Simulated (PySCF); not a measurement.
Run report: C7H9N, NMR shielding calculation

System: C7H9N (3-cyclohexene-1-carbonitrile).
Method: GIAO PBE0/pcSseg-1 NMR shielding, non-relativistic, gas phase (PySCF 2.14.0).

The geometry comes from this level: GFN2-xTB. Figures and captions count atoms from 1; the log counts them from 0 in places.

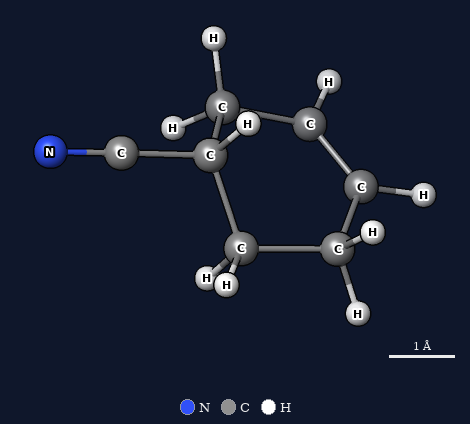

**Figure 1.** The structure (ball-and-stick view, seen at a tilt).

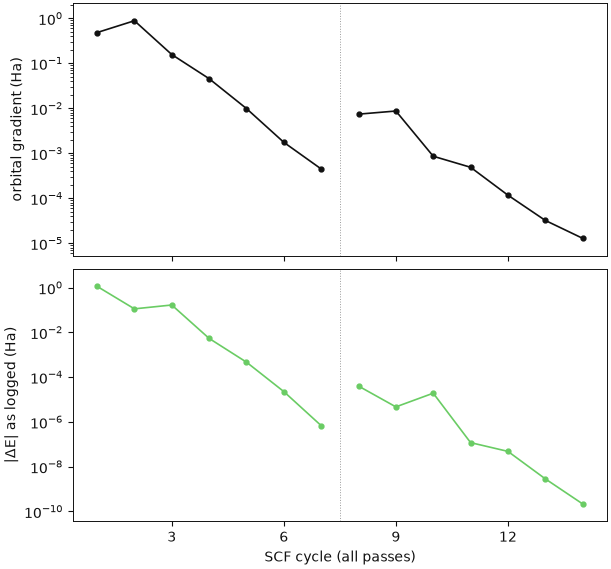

**Figure 2.** Convergence of the self-consistent field: orbital gradient and size of the energy change against the SCF cycle. The dotted line marks the change from a coarse to the final integration grid. The first 7 cycles use a coarse grid, the final grid takes over at cycle 8, and the field converges after 14 cycles in all.

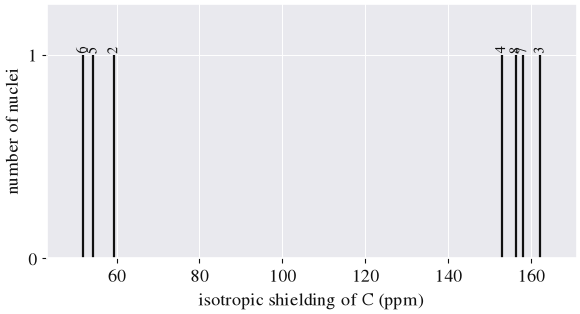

**Figure 3.** Isotropic shieldings of the carbon nuclei in this fixed geometry, labelled by atom number; shielding grows to the right, so chemical shift grows to the left. The least shielded is C6 (51.9 ppm), the most shielded C3 (162.2 ppm).

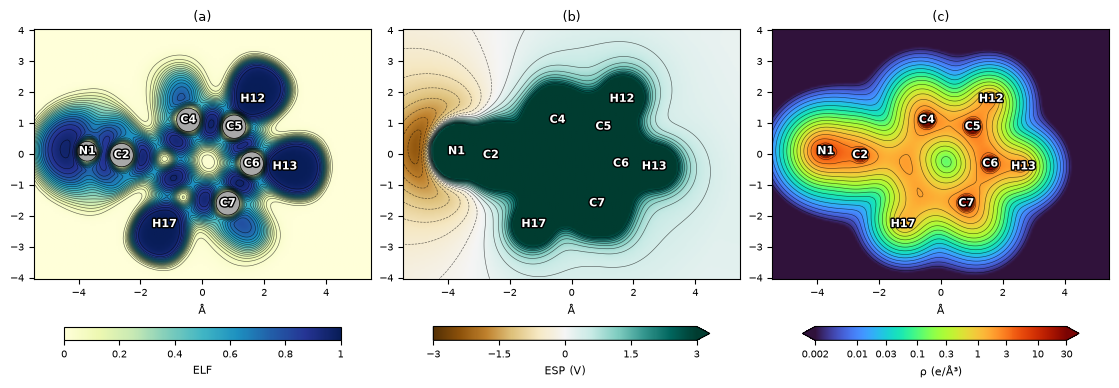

**Figure 4.** (a) ELF; (b) molecular electrostatic potential; (c) electron density on the plane of atoms C5, C6 and C7. Grey discs, where drawn, cover atomic cores. The section cuts through N, C and H sites. C–N (1.14 Å): ρ is about 3.6 e/Å³ halfway; the ELF peaks at about 0.90 between the atoms (a multiple bond by its length, whose ELF region spreads away from the axis). C–C (1.32 Å): ρ is about 2.3 e/Å³ halfway; the ELF peaks at about 0.90 between the atoms; a double or triple bond. C–H (1.08 Å): ρ at the midpoint is about 2 e/Å³; the ELF climbs to about 1 towards the hydrogen, as it does in any bond to H (a covalent bond by its length). C–C (1.50 Å): ρ is about 1.7 e/Å³ halfway; the ELF peaks at about 0.95 between the atoms, which marks a shared electron pair.

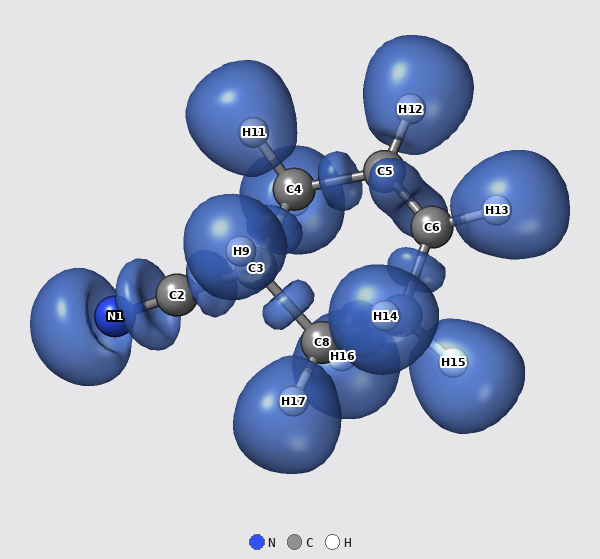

**Figure 5.** Isosurface of the ELF at 0.8 (blue), seen at a tilt. Only the valence region is drawn (cores and ρ < 0.01 e/Å³ removed). Along the contacts the grid gives the following. C–N (1.14 Å): the ELF peaks at about 0.90 between the atoms; a double or triple bond. C–C (1.32 Å): the ELF peaks at about 0.90 between the atoms (a multiple bond by its length, whose ELF region spreads away from the axis).

These pictures come from the run below.

Input file
```
{"job": {"kind": "nmr", "xc": "PBE0", "basis": "pcSseg-1"}, "charge": 0, "multiplicity": 1}
N      3.476399    -0.702101     0.118146
C      2.394969    -0.467064    -0.170070
C      1.025175    -0.166729    -0.505540
C      0.659178     1.240429    -0.010620
C     -0.819184     1.470072    -0.087623
C     -1.707053     0.504554    -0.255149
C     -1.341933    -0.943707    -0.373565
C      0.078769    -1.199636     0.120464
H      0.925218    -0.206501    -1.597423
H      0.992314     1.365250     1.025995
H      1.180691     1.993970    -0.607152
H     -1.136167     2.498776     0.011007
H     -2.761125     0.735404    -0.318599
H     -1.436618    -1.250948    -1.420928
H     -2.048771    -1.547311     0.200504
H      0.114238    -1.100734     1.207553
H      0.396903    -2.211693    -0.138569
```

The first line tells a small driver script what to run in PySCF; the rest is the geometry in Å.

Launched with:
```bash
OMP_NUM_THREADS=1 python <driver script> task.json out
```

Output
```
coarse grid: 14248 points
cycle   1  E = -326.3442048238  dE =  1.152e+00  |g| = 4.839e-01  |ddm| = 3.818e+00
cycle   2  E = -326.2306806459  dE =  1.135e-01  |g| = 8.862e-01  |ddm| = 1.223e+00
cycle   3  E = -326.3993775805  dE = -1.687e-01  |g| = 1.573e-01  |ddm| = 7.982e-01
cycle   4  E = -326.4048036276  dE = -5.426e-03  |g| = 4.575e-02  |ddm| = 1.484e-01
cycle   5  E = -326.4052737548  dE = -4.701e-04  |g| = 9.917e-03  |ddm| = 5.381e-02
cycle   6  E = -326.4052964908  dE = -2.274e-05  |g| = 1.763e-03  |ddm| = 1.134e-02
cycle   7  E = -326.4052971746  dE = -6.838e-07  |g| = 4.511e-04  |ddm| = 1.964e-03
final grid: 137800 points
cycle   8  E = -326.4539392578  dE = -4.016e-05  |g| = 7.449e-03  |ddm| = 3.310e-02
cycle   9  E = -326.4539345450  dE =  4.713e-06  |g| = 8.744e-03  |ddm| = 1.459e-02
cycle  10  E = -326.4539538487  dE = -1.930e-05  |g| = 8.652e-04  |ddm| = 8.100e-03
cycle  11  E = -326.4539539678  dE = -1.191e-07  |g| = 4.917e-04  |ddm| = 1.147e-03
cycle  12  E = -326.4539540162  dE = -4.832e-08  |g| = 1.180e-04  |ddm| = 3.974e-04
cycle  13  E = -326.4539540190  dE = -2.865e-09  |g| = 3.245e-05  |ddm| = 1.028e-04
cycle  14  E = -326.4539540192  dE = -2.167e-10  |g| = 1.298e-05  |ddm| = 3.848e-05
converged SCF energy = -326.4539540192

GIAO shielding tensors (ppm)
atom      isotropic    diamagn.    paramagn.     s11        s22        s33       span
  0 N      -29.281     340.463    -369.744   -191.794   -185.966    289.917    481.711
  1 C       59.319     258.698    -199.379    -63.251    -54.874    296.082    359.333
  2 C      162.178     247.785     -85.608    155.028    161.231    170.275     15.247
  3 C      152.875     246.867     -93.992    140.671    154.270    163.683     23.012
  4 C       54.332     253.229    -198.897    -57.766     60.446    160.315    218.081
  5 C       51.914     254.102    -202.187    -61.185     54.620    162.309    223.494
  6 C      157.987     246.879     -88.892    148.759    161.435    163.767     15.008
  7 C      156.332     247.086     -90.754    148.897    155.458    164.641     15.744
  8 H       29.442      29.814      -0.372     25.667     28.174     34.483      8.816
  9 H       29.313      29.924      -0.611     25.720     28.023     34.197      8.477
 10 H       29.259      29.177       0.082     24.746     27.830     35.200     10.453
 11 H       25.702      29.816      -4.114     23.350     26.566     27.190      3.839
 12 H       25.632      29.643      -4.012     23.533     26.203     27.159      3.626
 13 H       29.505      29.301       0.204     25.744     27.269     35.502      9.759
 14 H       29.524      29.102       0.422     24.815     27.476     36.281     11.466
 15 H       30.066      30.975      -0.909     26.280     28.856     35.061      8.781
 16 H       29.647      30.128      -0.481     24.855     28.788     35.298     10.443
```

Summary

| quantity | value |
| --- | --- |
| outcome | converged |
| total energy | −326.453954 hartree |
| HOMO | −7.53 eV |
| LUMO | 0.11 eV |
| dipole moment | 4.12 D |
| isotropic shielding, N | −29.3 ppm |
| isotropic shielding, C | 51.9 to 162.2 ppm |
| isotropic shielding, H | 25.6 to 30.1 ppm |
| hardware | 1 CPU thread, shared host |
| wall time | 33 s |
| peak memory | 0.82 GiB |

Hardware used: one thread of Arm Neoverse V1. The machine was shared with other jobs.
